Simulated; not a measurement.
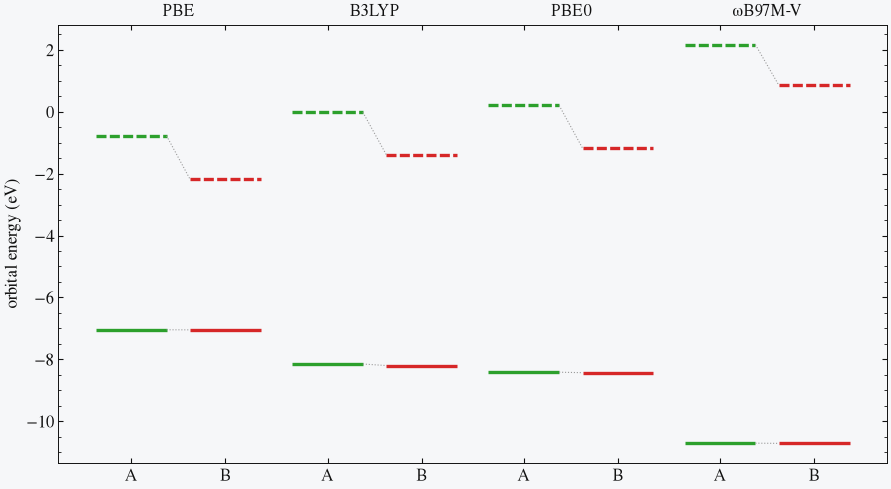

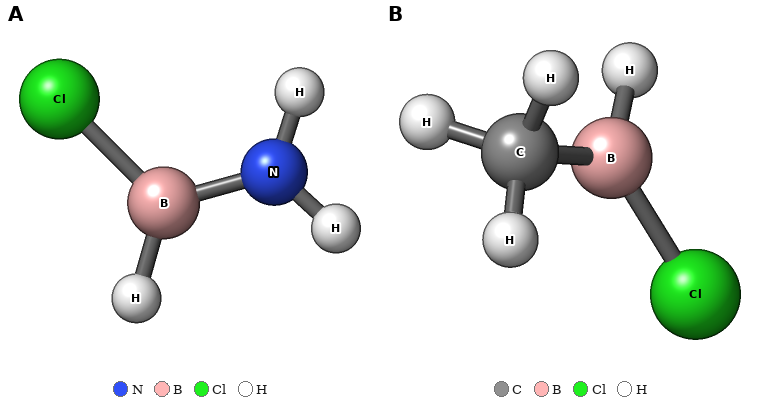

One change: A, BNH₃Cl (SMILES NBCl), becomes B, CH₄BCl (SMILES CBCl). NH₂ on B is replaced by CH₃. HOMO (solid) and LUMO (dashed) computed in def2-TZVPP at PBE0-D4/def2-TZVP geometries, both minima by their frequencies, gas phase. Empty levels above zero depend strongly on the basis.

### What does the change do to HOMO and LUMO?

PBE: the HOMO hardly moves, the LUMO falls by 1.41 eV, and the separation goes from 6.27 to 4.86 eV. B3LYP: the HOMO falls by 0.05 eV, the LUMO falls by 1.38 eV, and the separation goes from 8.14 to 6.81 eV. PBE0: the HOMO falls by 0.02 eV, the LUMO falls by 1.39 eV, and the separation goes from 8.62 to 7.25 eV. ωB97M-V: the HOMO hardly moves, the LUMO falls by 1.32 eV, and the separation goes from 12.88 to 11.57 eV.

### Do the functionals agree on the effect?

They agree on the direction for both levels; the HOMO shift lies between −0.05 and 0.00 eV and the LUMO shift between −1.41 and −1.32 eV, while the separations themselves differ by up to 6.7 eV between functionals.
